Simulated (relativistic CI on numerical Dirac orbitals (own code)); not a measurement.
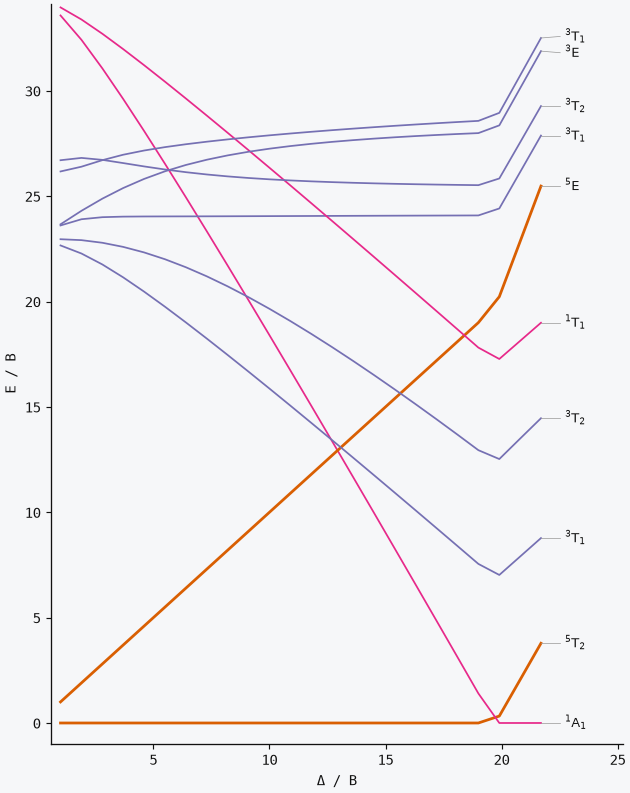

Energies of the terms of d⁴ in a tetrahedral field as Δ is swept, with B = 1,120 cm⁻¹, C = 5,290 cm⁻¹. Parametric ligand-field model of a d shell (Racah B and C, crystal field, no spin-orbit coupling), computed by exact diagonalisation. Parity subscripts are left off.

**Describe the ground state along the sweep.**

The ground state changes: ⁵T₂ from Δ/B = 1.00, then ¹A₁ from Δ/B = 19.9. This is a change of spin, from S = 2.0 to S = 0.0, between Δ/B = 19.0 and Δ/B = 19.9. At Δ/B = 12.7 the lowest spin-allowed transitions from ⁵T₂ go to ⁵E at 14,200 cm⁻¹ (703 nm).
